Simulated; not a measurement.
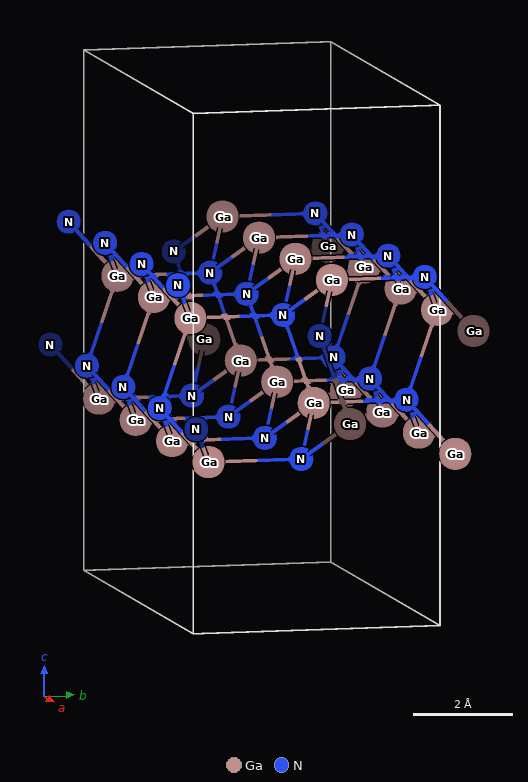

The input geometry (ball-and-stick view of the 3 × 1 repeat of the cell, with the vacuum cut short, seen slightly off an axis; neighbours outside the cell are drawn fainter). Near neighbours in the crystal (not all of them lie inside the picture): Ga has 3 N at 1.93 Å; N has 3 Ga at 1.93 Å; Ga has 4 N at 1.93 Å; N has 4 Ga at 1.93 Å.

# Geometry relaxation of GaN (part 1 of 3)

System: GaN (slab, 8 atoms in the cell).
Method: DFT, LDA, plane waves, PAW, no spin polarisation.

## The input
```yaml
crystal:
  lattice:
    - [3.1516728568, 0.0, 0.0]
    - [0.0, 5.1380245888, 0.0]
    - [0.0, 0.0, 19.6392]
  atoms:
    - { symbol: Ga, position: [0.0, 0.061796716, 0.4073475918] }
    - { symbol: "N", position: [0.0, 0.438203284, 0.4073475918] }
    - { symbol: Ga, position: [0.5, 0.561796716, 0.4536737962] }
    - { symbol: "N", position: [0.5, 0.938203284, 0.4536737962] }
    - { symbol: Ga, position: [0.5, 0.061796716, 0.5463262038] }
    - { symbol: "N", position: [0.5, 0.438203284, 0.5463262038] }
    - { symbol: Ga, position: [0.0, 0.561796716, 0.5926524082] }
    - { symbol: "N", position: [0.0, 0.938203284, 0.5926524082] }
kpoints:
  mp_grid: { grid: [8, 5, 1] }
scf:
  occupations: { method: fermi_dirac, width: 0.02 }
hamiltonian:
  xc: lda
  pseudopotentials: { kind: paw }
output:
  forces: true
  stress: true
  eigenvalues: true
relax:
  f_tol: 0.01
  max_steps: 40
efield:
  axis: 3
  amplitude: 0
  dipole_correction: true
basis:
  ecutwfc: "300 eV"
```

Command:
```bash
dft run input.yaml --threads 3 --pin off --max-ram 8192MiB --backend cpu --events-out ev --progress --plain --runs-dir out
```

## The program's output
```
Warning: basis.ecutwfc = 300 eV is below the records' recommended 420 eV, and the density's cutoff is lower with it unless basis.ecutrho_ratio is high enough to keep the records' density cutoff: compare with a run at a higher cutoff
Warning: output.stress: scf.convergence.dr2_threshold = 1e-7 eV (the SCF's general default) is looser than the 8e-10 eV advised for a printed stress (1e-10 eV for each atom of the cell: 8). What an SCF threshold leaves in a stress goes as its square root, and in the free energy as the threshold itself, and one threshold admits the most on a small cell: of the crystals measured, under no hybrid functional and no lock of the moments, on runs that ended without the residual-converged pass, on stresses that held no estimate of that error, the worst erred by over 100 MPa in a component at 1e-7 eV an atom and by under 5 at 1e-10. Every solve of this run answers to scf.convergence.dr2_threshold, and the tensor of one is reported: a single SCF on the reported geometry and on this run's grids (its basis.xc_grid and basis.ecutrho_ratio typed), with scf.convergence.dr2_threshold at 8e-10 eV or tighter, prints it and tightens no other solve. Else set scf.convergence.dr2_threshold to 8e-10 eV or tighter. The threshold is an SCF's pass mark: one that does not reach it within its budget of iterations ends unconverged, or closes short of it on a stop that the run arms, and scf.convergence.dr2_threshold's page says what that costs each kind of run
The last accepted step is kept in [file] (removed where the run ends without a failure and the disk answers)
Engine: dft, aarch64-unknown-linux-gnu
Pseudopotentials: kind: paw
Pseudopotential: Ga, paw, valence charge 13, recommended cutoff 420 eV (normal), Ga.paw
Pseudopotential: N, paw, valence charge 5, recommended cutoff 420 eV (normal), N.paw
Functional definition: SPW92
  exchange = slater_x
  correlation = pw_c
Crystal: 8 atoms, lattice volume = 318.025 Å³
Basis set: ecut = 300 eV, 3809 PW (Γ)
Bands: 44, of which v1, the nominal top of the filled ones, is band 36 counted from 1 (35 counted from 0)
Symmetry: 2 space group operations
k-points: 15 of 40 (time reversal used)
Non-local potential: Ga, projectors of the file, l = 0: 2, l = 1: 2, l = 2: 3, l = 3: 1
Non-local potential: N, projectors of the file, l = 0: 2, l = 1: 2, l = 2: 1
PAW form: soft (Blöchl's): semilocal exchange-correlation on the pseudo side does not see the compensation charge
PAW frozen core: Ga, regenerated for the run's functional, and the local potential with it (the file was generated under x = pbe(κ = 0.804, μ = 0.2195149727645171), c = pbe(β = 0.06672455060314922))
PAW frozen core: N, regenerated for the run's functional, and the local potential with it (the file was generated under x = pbe(κ = 0.804, μ = 0.2195149727645171), c = pbe(β = 0.06672455060314922))
PAW one-centre angular grid: Ga, 590 points (default); XC on 64 Gauss nodes
PAW one-centre angular grid: N, 110 points (default); XC on 64 Gauss nodes
Initial density: superposition of atomic densities (neutral atoms: chi_scale 0, normalization atom), corrected by the library's trained network
Initial wavefunctions: pseudopotential atomic-orbital guess
Functional: x = slater, c = lda
SCF iter   1: F=—  HF=-16322.088786 eV  |F-HF|=—  |Δ(HF+E_count)|=         —  Δρ=1.19e-2  dr2=4.75e-1  ethr=1.77e-3  p=0.000 e·Å  D=1.97e-14 V/Å  ΔV_dip=-0.00 eV  dr2_dipole=6.61e-9  V_vac-E_F(+/−)=4.58/4.58 eV  ⟨swp⟩=7.9  Hψ=2967  notcnv=0  defer=2
efield: sawtooth ramp at fractional position 0.9500 (placed from the atoms, in the widest stretch of the axis that holds none; the zero of the levels goes with the place), width 0.1000; the density the first Hamiltonian is built on has a dipole p = 0.000 e·Å; the dipole correction subtracts the counter field D = 1.97e-14 V/Å, which shifts the + side's vacuum level by -0.00 eV against the − side's; the planar-averaged density in the ramp window peaks in size at 3.7e-5 e/Å³
preconditioner: auto → Resta (q_TF=auto, 2.130 Å⁻¹)  ε∞=2.4  [insulator: Δε(μ)=0.201 eV  Ē_g=15.068 eV  σ=0.020 eV  W_gap=0.99  n_scr=44 (ndim 8)  ℏωp=17.7 eV  f_vac=0.652  D(μ)=0.03/eV (n_scr^D=0)  ε∞_Penn≈2.4  vacuum switching on, ρ_ref=1.6e-2 e/Å³]
SCF iter   2: F=—  HF=-16321.966883 eV  |F-HF|=—  |Δ(HF+E_count)|=   1.22e-1  Δρ=5.44e-3  dr2=1.04e-1  ethr=6.60e-4  p=0.000 e·Å  D=2.15e-5 V/Å  ΔV_dip=-0.00 eV  dr2_dipole=1.45e-8  V_vac-E_F(+/−)=5.11/5.11 eV  ⟨swp⟩=3.3  Hψ=1445  notcnv=0  defer=35
SCF iter   3: F=—  HF=-16321.948849 eV  |F-HF|=—  |Δ(HF+E_count)|=   1.80e-2  Δρ=1.78e-3  dr2=6.66e-3  ethr=1.44e-4  p=0.000 e·Å  D=1.52e-6 V/Å  ΔV_dip=-0.00 eV  dr2_dipole=2.82e-9  V_vac-E_F(+/−)=4.98/4.98 eV  ⟨swp⟩=2.3  Hψ=911  notcnv=0  defer=35
SCF iter   4: F=—  HF=-16321.948769 eV  |F-HF|=—  |Δ(HF+E_count)|=   7.99e-5  Δρ=9.80e-4  dr2=2.95e-3  ethr=9.25e-6  p=0.000 e·Å  D=1.39e-5 V/Å  ΔV_dip=-0.00 eV  dr2_dipole=1.23e-8  V_vac-E_F(+/−)=5.01/5.01 eV  ⟨swp⟩=2.7  Hψ=1122  notcnv=0  defer=35
SCF iter   5: F=—  HF=-16321.948487 eV  |F-HF|=—  |Δ(HF+E_count)|=   2.81e-4  Δρ=2.29e-4  dr2=1.29e-4  ethr=4.09e-6  p=-0.000 e·Å  D=-9.41e-6 V/Å  ΔV_dip=0.00 eV  dr2_dipole=9.36e-9  V_vac-E_F(+/−)=5.02/5.02 eV  ⟨swp⟩=2.5  Hψ=921  notcnv=0  defer=35
SCF iter   6: F=—  HF=-16321.948515 eV  |F-HF|=—  |Δ(HF+E_count)|=   2.80e-5  Δρ=5.57e-5  dr2=9.48e-6  ethr=1.80e-7  p=0.000 e·Å  D=1.06e-5 V/Å  ΔV_dip=-0.00 eV  dr2_dipole=1.06e-8  V_vac-E_F(+/−)=5.03/5.03 eV  ⟨swp⟩=2.2  Hψ=1242  notcnv=0  defer=35
iter 7 did not close the SCF: its close was put off until two iterations running show no level that it waits for move by more than its bar (scf_convergence_deferred on its scf_iter line)
SCF iter   7: F=-16321.948563 eV  HF=-16321.948547 eV  |F-HF|=1.60e-5  |Δ(HF+E_count)|=   3.16e-5  Δρ=2.32e-5  dr2=1.43e-6  ethr=3.47e-9  p=-0.000 e·Å  D=-1.70e-5 V/Å  ΔV_dip=0.00 eV  dr2_dipole=2.81e-8  V_vac-E_F(+/−)=5.03/5.03 eV  ⟨swp⟩=15.1  Hψ=3299  notcnv=0
SCF iter   8: F=—  HF=-16321.948563 eV  |F-HF|=—  |Δ(HF+E_count)|=   1.61e-5  Δρ=1.88e-5  dr2=2.86e-6  ethr=1.98e-9  p=0.000 e·Å  D=7.58e-5 V/Å  ΔV_dip=-0.00 eV  dr2_dipole=5.52e-7  V_vac-E_F(+/−)=5.03/5.03 eV  ⟨swp⟩=2.0  Hψ=1116  notcnv=0
iter 9 did not close the SCF: its close was put off until two iterations running show no level that it waits for move by more than its bar (scf_convergence_deferred on its scf_iter line)
SCF iter   9: F=-16321.948563 eV  HF=-16321.948563 eV  |F-HF|=2.60e-8  |Δ(HF+E_count)|=   1.09e-7  Δρ=4.49e-6  dr2=1.21e-7  ethr=1.98e-9  p=-0.000 e·Å  D=-1.40e-5 V/Å  ΔV_dip=0.00 eV  dr2_dipole=1.83e-8  V_vac-E_F(+/−)=5.03/5.03 eV  ⟨swp⟩=6.7  Hψ=2462  notcnv=0
iter 10 did not close the SCF: its close was put off until two iterations running show no level that it waits for move by more than its bar (scf_convergence_deferred on its scf_iter line)
SCF iter  10: F=-16321.948563 eV  HF=-16321.948563 eV  |F-HF|=8.10e-9  |Δ(HF+E_count)|=   1.15e-7  Δρ=1.31e-6  dr2=4.86e-9  ethr=1.68e-10  p=-0.000 e·Å  D=-4.84e-7 V/Å  ΔV_dip=0.00 eV  dr2_dipole=2.06e-11  V_vac-E_F(+/−)=5.03/5.03 eV  ⟨swp⟩=2.3  Hψ=1912  notcnv=0
SCF iter  11: F=-16321.948563 eV  HF=-16321.948563 eV  |F-HF|=9.59e-10  |Δ(HF+E_count)|=   8.88e-9  Δρ=4.59e-7  dr2=7.03e-10  ethr=6.75e-12  p=-0.000 e·Å  D=-5.29e-7 V/Å  ΔV_dip=0.00 eV  dr2_dipole=1.53e-11  V_vac-E_F(+/−)=5.03/5.03 eV  ⟨swp⟩=1.6  Hψ=1959  notcnv=0
SCF 1 converged in 11 iterations: F = -16321.948563 eV  dr2 = 7.03e-10
  greatest PAW one-centre occupation: 0.995 electrons in one spin orbital (limit 2), on the Ga atom at site 0 (counted from 0), in its partial waves of l = 2
relax step   1: F+E_penalty+E_count = -16321.94856317 eV  Δ(F+E_penalty+E_count) = +0.000e0 eV  max|allowed force component| = 1.873e0 eV/Å  Δτ_max = 0.0000 Å  (11 SCF iters, dr2 threshold 2.50e-6 eV, accepted)
Initial density: handed on by an earlier stage of this run
Initial wavefunctions: those handed on with the density
iter 1 solved again at ethr=2.86e-4 eV; its pass at ethr=3.10e-3 eV (dr2=2.06e-1 eV) is discarded
SCF iter   1: F=—  HF=-16322.751383 eV  |F-HF|=—  |Δ(HF+E_count)|=         —  Δρ=1.22e-2  dr2=2.08e-1  ethr=2.86e-4  p=-0.000 e·Å  D=-5.29e-7 V/Å  ΔV_dip=0.00 eV  dr2_dipole=6.53e-12  V_vac-E_F(+/−)=4.89/4.89 eV  ⟨swp⟩=2.0  Hψ=2873  notcnv=0  defer=38
efield: sawtooth ramp at fractional position 0.9500 (handed on by an earlier solve), width 0.1000; the density the first Hamiltonian is built on has a dipole p = -0.000 e·Å; the dipole correction subtracts the counter field D = -5.29e-7 V/Å, which shifts the + side's vacuum level by +0.00 eV against the − side's; the planar-averaged density in the ramp window peaks in size at 5.6e-5 e/Å³
preconditioner: auto → Resta (q_TF=auto, 2.130 Å⁻¹)  ε∞=2.3  [insulator: Δε(μ)=1.283 eV  Ē_g=15.511 eV  σ=0.020 eV  W_gap=1.00  n_scr=44 (ndim 8)  ℏωp=17.7 eV  f_vac=0.666  D(μ)=0.00/eV (n_scr^D=0)  ε∞_Penn≈2.3  vacuum switching on, ρ_ref=1.7e-2 e/Å³]
SCF iter   2: F=—  HF=-16322.705531 eV  |F-HF|=—  |Δ(HF+E_count)|=   4.59e-2  Δρ=5.62e-3  dr2=4.76e-2  ethr=2.86e-4  p=-0.000 e·Å  D=-1.25e-6 V/Å  ΔV_dip=0.00 eV  dr2_dipole=8.15e-12  V_vac-E_F(+/−)=4.90/4.90 eV  ⟨swp⟩=2.7  Hψ=909  notcnv=0  defer=38
SCF iter   3: F=—  HF=-16322.699319 eV  |F-HF|=—  |Δ(HF+E_count)|=   6.21e-3  Δρ=2.88e-3  dr2=1.65e-2  ethr=6.60e-5  p=-0.000 e·Å  D=-3.91e-7 V/Å  ΔV_dip=0.00 eV  dr2_dipole=1.38e-12  V_vac-E_F(+/−)=5.06/5.06 eV  ⟨swp⟩=2.9  Hψ=997  notcnv=0  defer=40
SCF iter   4: F=—  HF=-16322.697300 eV  |F-HF|=—  |Δ(HF+E_count)|=   2.02e-3  Δρ=7.92e-4  dr2=2.56e-3  ethr=2.29e-5  p=-0.000 e·Å  D=-4.09e-7 V/Å  ΔV_dip=0.00 eV  dr2_dipole=1.07e-11  V_vac-E_F(+/−)=5.13/5.13 eV  ⟨swp⟩=3.0  Hψ=1174  notcnv=0  defer=41
SCF iter   5: F=—  HF=-16322.697098 eV  |F-HF|=—  |Δ(HF+E_count)|=   2.02e-4  Δρ=1.85e-4  dr2=1.21e-4  ethr=3.55e-6  p=0.000 e·Å  D=1.78e-7 V/Å  ΔV_dip=-0.00 eV  dr2_dipole=3.18e-12  V_vac-E_F(+/−)=5.14/5.14 eV  ⟨swp⟩=2.1  Hψ=996  notcnv=0  defer=40
SCF iter   6: F=—  HF=-16322.697261 eV  |F-HF|=—  |Δ(HF+E_count)|=   1.63e-4  Δρ=8.48e-5  dr2=1.60e-5  ethr=1.69e-7  p=-0.000 e·Å  D=-5.34e-7 V/Å  ΔV_dip=0.00 eV  dr2_dipole=1.76e-11  V_vac-E_F(+/−)=5.15/5.15 eV  ⟨swp⟩=2.0  Hψ=1168  notcnv=0  defer=40
SCF iter   7: F=-16322.697293 eV  HF=-16322.697289 eV  |F-HF|=4.18e-6  |Δ(HF+E_count)|=   2.82e-5  Δρ=2.31e-5  dr2=9.66e-7  ethr=2.22e-8  p=0.000 e·Å  D=4.32e-7 V/Å  ΔV_dip=-0.00 eV  dr2_dipole=1.23e-11  V_vac-E_F(+/−)=5.15/5.15 eV  ⟨swp⟩=14.5  Hψ=3167  notcnv=0
SCF 2 converged in 7 iterations: F = -16322.697293 eV  dr2 = 9.66e-7
  greatest PAW one-centre occupation: 0.995 electrons in one spin orbital (limit 2), on the Ga atom at site 4 (counted from 0), in its partial waves of l = 2
relax step   2: F+E_penalty+E_count = -16322.69729317 eV  Δ(F+E_penalty+E_count) = -7.487e-1 eV  max|allowed force component| = 1.325e0 eV/Å  Δτ_max = 0.1949 Å  (7 SCF iters, dr2 threshold 1.00e-4 eV, accepted)
```

Timing: the run behind this (8 atoms in its input) needed 48 s of wall time on 3 threads of Arm Neoverse V1, with a peak memory of 0.48 GiB. The host was shared with other jobs. The program was a development build.
